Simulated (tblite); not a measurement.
**Molecular dynamics of C2H7BrGe (part 1 of 2)**

The run: molecular dynamics of C2H7BrGe. Method and program: GFN2-xTB, R-SCC (tblite 0.8.0).

The geometry was optimised with GFN2-xTB.

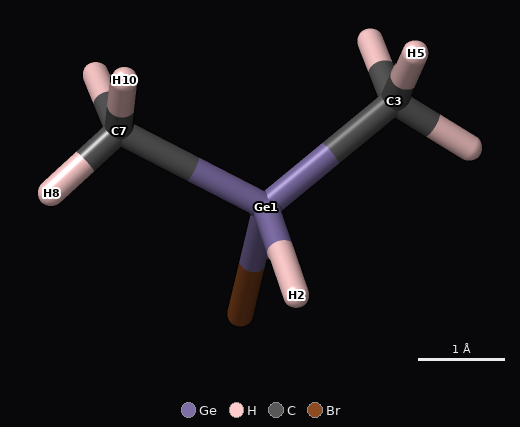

The structure as given in the input (stick view, seen at a tilt; atoms are numbered from 1 in the order of the input). Sticks mark near contacts. Bond lengths as drawn: Br–Ge 2.30 Å, C–Ge 1.98 Å, C–H 1.09 Å and Ge–H 1.52 Å.

**Results in brief**

- outcome: finished
- mean temperature over the second half: 524 K
- trajectory: 21 frames kept, 100 fs
- potential energy (last step): −13.871585 hartree
- largest force (last step): 2.679 eV/Å
- dipole moment (last step): 6.82 D
- hardware: 1 thread of Arm Neoverse V1, 24 GiB of memory available, shared host
- wall time: 1.7 s
- peak memory: 0.11 GiB

So short a trajectory is not equilibrated.

**Input (run.py)**
```python
"""GFN2-xTB molecular dynamics with ASE"""
import json
import numpy as np
from ase.io import read
from tblite.ase import TBLite
from ase.units import Debye
from ase import units
from ase.md.velocitydistribution import MaxwellBoltzmannDistribution, Stationary, ZeroRotation
from ase.md.andersen import Andersen

atoms = read("start.xyz")
start = atoms.get_positions()

atoms.calc = TBLite(method="GFN2-xTB", charge=0, multiplicity=1, verbosity=0)
MaxwellBoltzmannDistribution(atoms, temperature_K=300, rng=np.random.default_rng(452))
Stationary(atoms)
ZeroRotation(atoms)
dyn = Andersen(atoms, timestep=0.5 * units.fs, temperature_K=600, andersen_prob=0.01, rng=np.random.RandomState(452), trajectory="md.traj", logfile="-", loginterval=10)
dyn.run(200)
print(f"Potential energy: {atoms.get_potential_energy():.6f} eV")
print(f"Dipole: {np.linalg.norm(atoms.get_dipole_moment()) / Debye:.4f} D")
for a, q in zip(atoms, atoms.get_charges()):
    print(f"{a.symbol}{a.index + 1} {q:+.4f}")
print("Final positions (angstrom):")
for a in atoms:
    print(f"{a.symbol:<2} {a.x:12.6f} {a.y:12.6f} {a.z:12.6f}")
json.dump(dict(energy=atoms.get_potential_energy(), forces=atoms.get_forces().tolist(), dipole=atoms.get_dipole_moment().tolist(), charges=atoms.get_charges().tolist(),
               symbols=atoms.get_chemical_symbols(), start=start.tolist(), final=atoms.positions.tolist()), open("results.json", "w"))
```

**File start.xyz**
```
11

Ge    -0.245890    -0.417974     0.488190
H     -0.318418    -0.544241     2.005945
C      1.613415    -0.541081    -0.178243
H      2.071942    -1.482567     0.115407
H      2.214260     0.272205     0.217942
H      1.625380    -0.480831    -1.264753
C     -1.258461     1.145803    -0.179991
H     -2.287730     1.122873     0.170220
H     -1.269255     1.145963    -1.268299
H     -0.799884     2.069968     0.159303
Br    -1.345557    -2.290119    -0.265819
```

Launched with:
```bash
python run.py
```

**The program's output**
```
Time[ps]      Etot[eV]     Epot[eV]     Ekin[eV]    T[K]
0.0000        -378.0282    -378.3169       0.2888   203.1
0.0050        -378.0307    -378.1780       0.1473   103.6
0.0100        -377.9877    -378.1119       0.1242    87.4
0.0150        -377.9367    -378.1538       0.2171   152.7
0.0200        -377.7900    -378.0350       0.2450   172.3
0.0250        -377.7624    -378.0566       0.2942   206.9
0.0300        -377.5418    -378.0027       0.4609   324.1
0.0350        -377.4767    -377.9131       0.4364   306.9
0.0400        -377.3277    -377.8354       0.5078   357.1
0.0450        -377.3112    -377.7893       0.4780   336.2
0.0500        -377.3132    -377.9703       0.6571   462.2
0.0550        -377.2128    -377.7186       0.5058   355.7
0.0600        -377.2175    -377.8389       0.6215   437.1
0.0650        -377.0637    -377.8613       0.7976   561.0
0.0700        -376.7711    -377.7409       0.9698   682.1
0.0750        -376.9014    -377.6416       0.7402   520.6
0.0800        -376.9579    -377.6147       0.6568   462.0
0.0850        -376.9649    -377.9162       0.9513   669.0
0.0900        -376.9159    -377.6866       0.7707   542.1
0.0950        -376.8800    -377.7807       0.9007   633.5
0.1000        -376.8480    -377.4650       0.6170   433.9
Potential energy: -377.465049 eV
Dipole: 6.8165 D
Ge1 +0.2300
H2 -0.1042
C3 -0.1235
H4 +0.0562
H5 +0.0477
H6 +0.0627
C7 -0.1292
H8 +0.0619
H9 +0.0556
H10 +0.0344
Br11 -0.1917
Final positions (angstrom):
Ge    -0.156946    -0.481737     0.394421
H     -0.463602    -0.763613     1.976915
C      1.697863    -0.882391     0.100580
H      1.967971    -1.746868     0.845657
H      2.260231    -0.043381     0.632770
H      1.977556    -1.140364    -0.977611
C     -0.894067     1.223348    -0.073336
H     -1.857503     1.624680     0.361909
H     -1.129994     1.251984    -1.118233
H      0.015678     1.956598     0.110695
Br    -1.513225    -2.180347    -0.259930
```

**Trajectory as extended XYZ (Å, eV, eV/Å), 19 of the 21 frames kept, from step=0 to step=200**
```
11
Properties=species:S:1:pos:R:3:forces:R:3 step=0 time_fs=0.0 energy=-378.31691 temperature=203.1
Ge   -0.2459   -0.4180    0.4882   -0.0003  -0.0016  -0.0044
H    -0.3184   -0.5442    2.0059   -0.0026  -0.0008  -0.0034
C     1.6134   -0.5411   -0.1782    0.0039  -0.0012   0.0027
H     2.0719   -1.4826    0.1154    0.0014   0.0008   0.0012
H     2.2143    0.2722    0.2179   -0.0012   0.0019  -0.0030
H     1.6254   -0.4808   -1.2648    0.0002  -0.0009  -0.0010
C    -1.2585    1.1458   -0.1800    0.0010   0.0026   0.0022
H    -2.2877    1.1229    0.1702   -0.0036   0.0015   0.0011
H    -1.2693    1.1460   -1.2683    0.0025  -0.0006   0.0010
H    -0.7999    2.0700    0.1593   -0.0006  -0.0029   0.0006
Br   -1.3456   -2.2901   -0.2658   -0.0007   0.0012   0.0030
11
Properties=species:S:1:pos:R:3:forces:R:3 step=10 time_fs=5.0 energy=-378.17803 temperature=103.6
Ge   -0.2538   -0.4175    0.4905    0.7879  -0.6893   0.0482
H    -0.3107   -0.6261    2.0422   -0.0580   0.2291  -0.4282
C     1.6595   -0.5432   -0.1963   -1.0407  -0.0590   0.5626
H     2.1084   -1.5085    0.0717   -0.0214   0.4977  -0.0804
H     2.1399    0.2994    0.3100    0.3351  -0.3679  -0.5207
H     1.5997   -0.4465   -1.2817    0.3552   0.1558   0.2407
C    -1.2436    1.1259   -0.1901    0.0118   0.9306   0.2506
H    -2.2600    1.0699    0.1894   -0.0963   0.1531   0.0281
H    -1.3015    1.2450   -1.2720    0.1624  -0.3405   0.0712
H    -0.7672    2.0451    0.1998   -0.3333  -0.3997  -0.1147
Br   -1.3472   -2.2869   -0.2652   -0.1025  -0.1099  -0.0574
11
Properties=species:S:1:pos:R:3:forces:R:3 step=20 time_fs=10.0 energy=-378.11186 temperature=87.4
Ge   -0.2587   -0.4192    0.4928    1.1581  -0.7783  -0.6160
H    -0.3153   -0.6579    1.9946   -0.0692   0.2320   0.0520
C     1.6822   -0.5413   -0.2062   -2.1406   0.4208   0.3750
H     2.0426   -1.5109    0.0322    0.6232  -0.4855   0.1562
H     2.1539    0.2666    0.3091    0.7517   0.1510   0.0630
H     1.6481   -0.3794   -1.2708    0.2094   0.0405  -0.2247
C    -1.2304    1.1198   -0.1959   -0.7952   0.0248   0.3380
H    -2.2485    1.0514    0.2094    0.1354   0.2308  -0.1735
H    -1.2985    1.2686   -1.2667    0.1445  -0.3418  -0.0915
H    -0.7502    1.9761    0.2249    0.1162   0.7007   0.2273
Br   -1.3484   -2.2840   -0.2647   -0.1336  -0.1950  -0.1056
11
Properties=species:S:1:pos:R:3:forces:R:3 step=30 time_fs=15.0 energy=-378.15377 temperature=152.7
Ge   -0.2554   -0.4232    0.4934    1.2719  -0.5060  -1.0143
H    -0.3296   -0.6373    1.9623   -0.0090   0.1020   0.5125
C     1.6740   -0.5323   -0.2076    0.1175  -0.2789   0.5921
H     2.0807   -1.5623    0.0135   -0.3226   1.1454  -0.3438
H     2.3092    0.2270    0.2954   -0.4309  -0.5955  -0.1329
H     1.7469   -0.3101   -1.2803   -0.2231  -0.3198   0.3319
C    -1.2225    1.1194   -0.1936    0.2131   0.6712   0.5902
H    -2.2260    1.0837    0.1995   -0.4299   0.0907  -0.0526
H    -1.2548    1.2172   -1.2740    0.1137  -0.0449   0.0753
H    -0.7333    1.9929    0.2678   -0.2518  -0.1112  -0.4555
Br   -1.3559   -2.2815   -0.2647   -0.0488  -0.1530  -0.1027
11
Properties=species:S:1:pos:R:3:forces:R:3 step=40 time_fs=20.0 energy=-378.03505 temperature=172.3
Ge   -0.2446   -0.4299    0.4910    0.8371  -0.3213  -0.0871
H    -0.3389   -0.5906    2.0220    0.0949   0.0534  -0.2209
C     1.6700   -0.5210   -0.1959    0.5757   2.7607   1.3069
H     2.0736   -1.4674   -0.0278    0.6019  -1.4313   0.4020
H     2.3674    0.2699    0.3828   -1.5692  -1.6179  -1.0508
H     1.8044   -0.2964   -1.2432   -0.3686   0.1439  -0.2321
C    -1.2100    1.1268   -0.1813   -0.7746  -0.1838   0.1764
H    -2.2583    1.1356    0.1644    0.3814  -0.0665  -0.2801
H    -1.1815    1.1511   -1.2682   -0.0413   0.1266   0.0664
H    -0.7387    1.9899    0.2386    0.2369   0.6200  -0.0329
Br   -1.3687   -2.2805   -0.2672    0.0258  -0.0838  -0.0478
11
Properties=species:S:1:pos:R:3:forces:R:3 step=60 time_fs=30.0 energy=-378.00268 temperature=324.1
Ge   -0.2164   -0.4474    0.4862   -0.3110  -0.1163   0.8573
H    -0.2926   -0.6692    2.0661    0.0612   0.1490  -0.6498
C     1.6665   -0.4635   -0.1616   -0.8165   2.4543   2.4753
H     2.1199   -1.3711    0.0380    1.0208  -1.5182   0.4826
H     2.1335    0.3976    0.4708   -0.3705  -1.4743  -1.3058
H     1.6812   -0.2672   -1.1808    0.2385   0.5621  -1.6257
C    -1.1947    1.1526   -0.1540   -0.5701  -0.4999  -0.9481
H    -2.2792    1.1933    0.0326    0.5171  -0.1550   0.1584
H    -1.0742    1.0975   -1.2454   -0.1629  -0.0333   0.0448
H    -0.7457    2.0788    0.1094    0.3172   0.5774   0.5651
Br   -1.3938   -2.2805   -0.2723    0.0761   0.0540  -0.0542
11
Properties=species:S:1:pos:R:3:forces:R:3 step=70 time_fs=35.0 energy=-377.91313 temperature=306.9
Ge   -0.2028   -0.4553    0.4864   -0.7764  -0.5127   1.4127
H    -0.2430   -0.9419    2.1004    0.0382   0.6781  -0.9932
C     1.6435   -0.4286   -0.1378    0.7492  -0.8966  -1.2538
H     2.2460   -1.3595    0.1273   -0.8932   1.0329  -0.7109
H     2.1193    0.3698    0.3987    0.2858   0.4716  -0.0540
H     1.6391   -0.1990   -1.2739    0.3224  -0.5228   1.7834
C    -1.1871    1.1683   -0.1584    0.7381   0.4327  -0.1377
H    -2.2422    1.2028    0.0290   -0.3771  -0.1415   0.3269
H    -1.0660    1.0846   -1.2368   -0.0064   0.0744  -0.1903
H    -0.7366    2.1376    0.1365   -0.1819  -0.7238   0.0287
Br   -1.4060   -2.2789   -0.2754    0.1014   0.1076  -0.2117
11
Properties=species:S:1:pos:R:3:forces:R:3 step=80 time_fs=40.0 energy=-377.83542 temperature=357.1
Ge   -0.1943   -0.4648    0.4911   -1.0057  -0.3860   1.2542
H    -0.1803   -1.0601    2.0631   -0.0205   0.8627  -0.8946
C     1.6299   -0.4078   -0.1280    0.9513   1.3485   1.6278
H     2.2435   -1.2308    0.1002    0.4213  -1.2962   0.3467
H     2.1795    0.4530    0.3177   -0.5828  -0.3134   0.1484
H     1.7232   -0.2144   -1.1326   -0.1475   0.1949  -2.5007
C    -1.1697    1.1865   -0.1752   -0.4704  -0.9443  -0.6847
H    -2.2379    1.2249    0.0828    0.3671  -0.2671  -0.1233
H    -1.0745    1.0980   -1.2952   -0.1040   0.2718   1.0504
H    -0.7369    2.0929    0.1840    0.4628   0.4129   0.0513
Br   -1.4169   -2.2770   -0.2791    0.1285   0.1161  -0.2753
11
Properties=species:S:1:pos:R:3:forces:R:3 step=90 time_fs=45.0 energy=-377.78926 temperature=336.2
Ge   -0.1982   -0.4755    0.4993   -0.4794   0.6635  -1.5892
H    -0.1181   -0.9748    1.8493   -0.0589   0.0427   1.4623
C     1.6418   -0.3736   -0.1134    2.8351   0.5605  -1.8327
H     2.2660   -1.2784    0.1152   -0.6452   0.7719   0.2365
H     2.1773    0.5464    0.3155   -0.8429  -1.3318  -0.1731
H     1.8951   -0.2379   -1.2508   -1.0823  -0.2104   1.6606
C    -1.1514    1.1915   -0.1944    0.4575  -0.3242   2.2199
H    -2.1830    1.1936    0.1232   -0.2673   0.0293  -0.0009
H    -1.0919    1.1647   -1.2377    0.1259   0.0814  -1.3881
H    -0.6601    2.0814    0.2276   -0.1652  -0.3406  -0.3337
Br   -1.4225   -2.2748   -0.2836    0.1228   0.0579  -0.2615
11
Properties=species:S:1:pos:R:3:forces:R:3 step=100 time_fs=50.0 energy=-377.97034 temperature=462.2
Ge   -0.2037   -0.4844    0.5028    0.2055   0.5688  -1.2815
H    -0.0692   -0.8409    1.9401   -0.2412   0.1257   0.5916
C     1.6926   -0.3371   -0.1287   -1.1295  -2.1025   1.1226
H     2.2081   -1.2415    0.2003    0.2005   0.1517   0.2135
H     2.0675    0.5030    0.3529    0.8489   1.3127   0.7640
H     1.8558   -0.2892   -1.1482    0.0230   0.3225  -1.9891
C    -1.1275    1.1870   -0.1854   -0.0484  -0.7320  -0.8672
H    -2.1634    1.1672    0.1524    0.0965   0.2760  -0.1883
H    -1.0915    1.2448   -1.3302   -0.0555  -0.2588   1.6085
H    -0.5989    2.0344    0.2145   -0.0398   0.2981   0.0848
Br   -1.4277   -2.2726   -0.2888    0.1400   0.0379  -0.0589
```
